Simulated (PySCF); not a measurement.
## NMR shielding calculation, with input and output: CH$_{6}$FNSi

- system: CH$_{6}$FNSi
- method: GIAO KT3/pcSseg-2 NMR shielding, non-relativistic, gas phase (PySCF 2.14.0)

The geometry comes from this level: PBE0-D3(BJ)/def2-SVP. Figures and captions count atoms from 1; the log counts them from 0 in places.

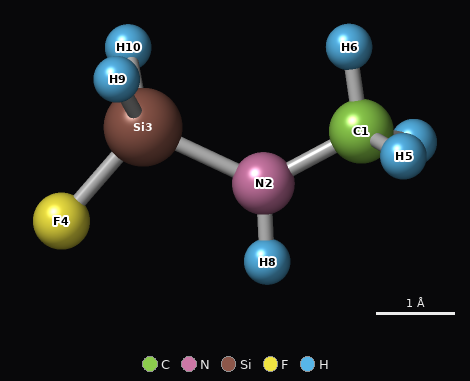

*The structure (ball-and-stick view, seen on its broad side; atoms are numbered from 1 in the order of the input).*

Bond lengths as drawn: C–H 1.10 to 1.11 Å, C–N 1.44 Å, F–Si 1.62 Å, H–N 1.01 Å, H–Si 1.49 Å and N–Si 1.71 Å.

**Input**
```
{"job": {"kind": "nmr", "xc": "KT3", "basis": "pcSseg-2", "pop": false}, "charge": 0, "multiplicity": 1}
C     -1.599360    -0.296486     0.022860
N     -0.329084     0.265764    -0.359095
Si     1.202891    -0.169639     0.270288
F      2.275273     0.762191    -0.517744
H     -2.265729     0.436725     0.512895
H     -1.451549    -1.116250     0.744484
H     -2.147479    -0.729357    -0.833169
H     -0.366677     1.021249    -1.033026
H      1.356626     0.101315     1.731449
H      1.548986    -1.600361     0.017786
```

The first line tells a small driver script what to run in PySCF; the rest is the geometry in Å.

**What the program printed**
```
coarse grid: 8584 points
cycle   1  E = -490.7667877544  dE =  1.829e-01  |g| = 8.308e-01  |ddm| = 2.110e+00
cycle   2  E = -490.3732386250  dE =  3.935e-01  |g| = 1.703e+00  |ddm| = 1.563e+00
cycle   3  E = -490.8862625249  dE = -5.130e-01  |g| = 1.304e-01  |ddm| = 1.161e+00
cycle   4  E = -490.8882804993  dE = -2.018e-03  |g| = 9.131e-02  |ddm| = 1.426e-01
cycle   5  E = -490.8899788070  dE = -1.698e-03  |g| = 1.845e-02  |ddm| = 6.697e-02
cycle   6  E = -490.8900492775  dE = -7.047e-05  |g| = 7.475e-03  |ddm| = 1.650e-02
cycle   7  E = -490.8900607387  dE = -1.146e-05  |g| = 1.348e-03  |ddm| = 4.313e-03
cycle   8  E = -490.8900611003  dE = -3.615e-07  |g| = 4.491e-04  |ddm| = 1.242e-03
final grid: 77968 points
cycle   9  E = -490.9020651020  dE = -2.287e-04  |g| = 2.443e-02  |ddm| = 6.417e-02
cycle  10  E = -490.9018703703  dE =  1.947e-04  |g| = 4.224e-02  |ddm| = 2.723e-02
cycle  11  E = -490.9021366370  dE = -2.663e-04  |g| = 4.202e-03  |ddm| = 1.993e-02
cycle  12  E = -490.9021388666  dE = -2.230e-06  |g| = 7.501e-04  |ddm| = 2.380e-03
cycle  13  E = -490.9021389807  dE = -1.141e-07  |g| = 2.979e-04  |ddm| = 7.663e-04
cycle  14  E = -490.9021389983  dE = -1.764e-08  |g| = 7.437e-05  |ddm| = 2.290e-04
cycle  15  E = -490.9021389997  dE = -1.406e-09  |g| = 9.323e-06  |ddm| = 6.418e-05
cycle  16  E = -490.9021389998  dE = -1.751e-11  |g| = 3.783e-06  |ddm| = 7.995e-06
```

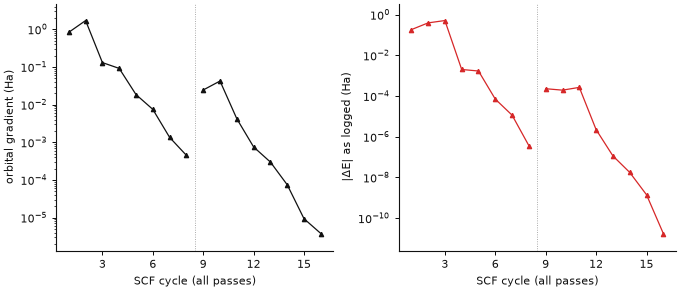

*Convergence of the self-consistent field: orbital gradient and size of the energy change against the SCF cycle. The dotted line marks the change from a coarse to the final integration grid.*

The first 8 cycles use a coarse grid, the final grid takes over at cycle 9, and the field converges after 16 cycles in all.

```
converged SCF energy = -490.9021389998

GIAO shielding tensors (ppm)
atom      isotropic    diamagn.    paramagn.     s11        s22        s33       span
  0 C      153.162     236.436     -83.274    125.025    150.535    183.925     58.901
  1 N      245.204     320.143     -74.939    193.269    257.609    284.735     91.467
  2 Si     380.621     877.624    -497.003    343.007    374.786    424.072     81.066
  3 F      368.813     468.808     -99.995    313.106    380.628    412.706     99.600
  4 H       28.546      27.764       0.782     23.375     26.830     35.434     12.059
  5 H       28.942      29.492      -0.549     25.407     27.006     34.413      9.006
  6 H       28.552      27.613       0.939     23.420     26.839     35.398     11.978
  7 H       31.476      32.818      -1.342     22.875     30.675     40.880     18.005
  8 H       26.004      28.884      -2.879     23.217     24.128     30.668      7.451
  9 H       26.048      28.866      -2.819     23.256     24.216     30.671      7.415
```

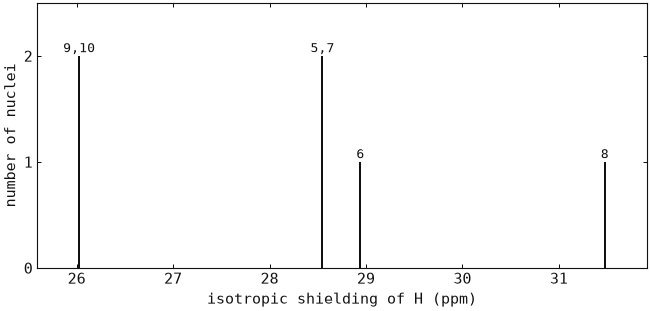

*Isotropic shieldings of the hydrogen nuclei in this fixed geometry, labelled by atom number; shielding grows to the right, so chemical shift grows to the left.*

The least shielded is H9 (26.0 ppm), the most shielded H8 (31.5 ppm).

**Key numbers**

- outcome: converged
- total energy: −490.902139 hartree
- HOMO: −5.72 eV
- LUMO: −0.87 eV
- dipole moment: 2.03 D
- isotropic shielding, C: 153.2 ppm
- isotropic shielding, N: 245.2 ppm
- isotropic shielding, Si: 380.6 ppm
- isotropic shielding, F: 368.8 ppm
- isotropic shielding, H: 26.0 to 31.5 ppm
- hardware: 1 CPU thread, shared host
- wall time: 48 s
- peak memory: 0.78 GiB
